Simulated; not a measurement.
# Where in k electrons pass: Cu(111) / three layers of Zn(0001) / Cu(111)

Electrons pass Cu(111) / three layers of Zn(0001) / Cu(111) along the stacking direction (PBE). Each point is one wave vector in the plane, which is kept on the way through; one spin is counted, at 0.01 eV from the Fermi level. The mesh has 32 × 32 points. All parts share one lattice in the plane, so those that would have another are stretched or squeezed there. The atoms stand where they were built, without relaxation.

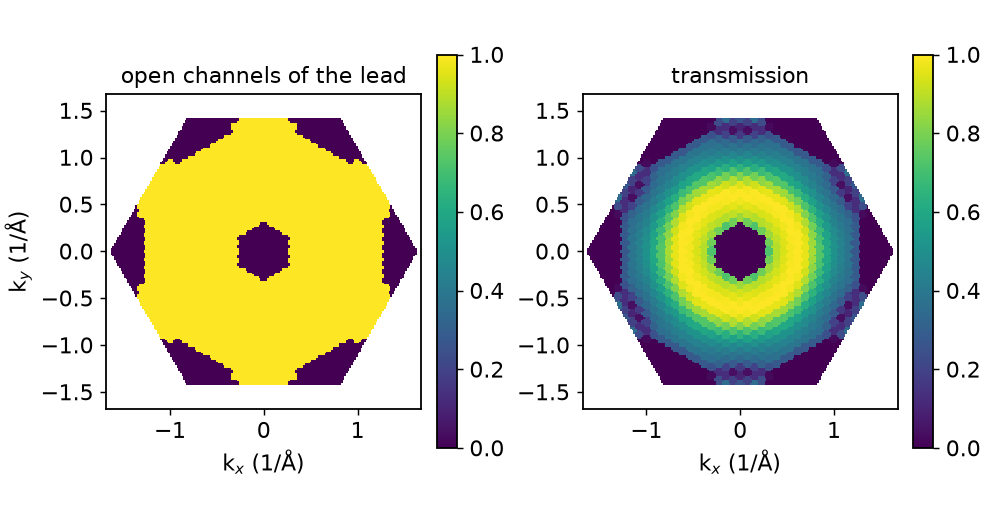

Averaged over the zone the lead offers 0.79 channels a cell and 0.45 passes, 58 %. Over 21 % of the zone the lead has no channel at this energy, so nothing can pass there.

Unless a measurement is named, the values are calculated.

Cost of the run (SCF and transmission, PBE, Zn3Cu8, 11 atoms, k-mesh 17×17×1, cutoff 420 eV): 82 s of wall time on 4 threads of Arm Neoverse V2, shared host.
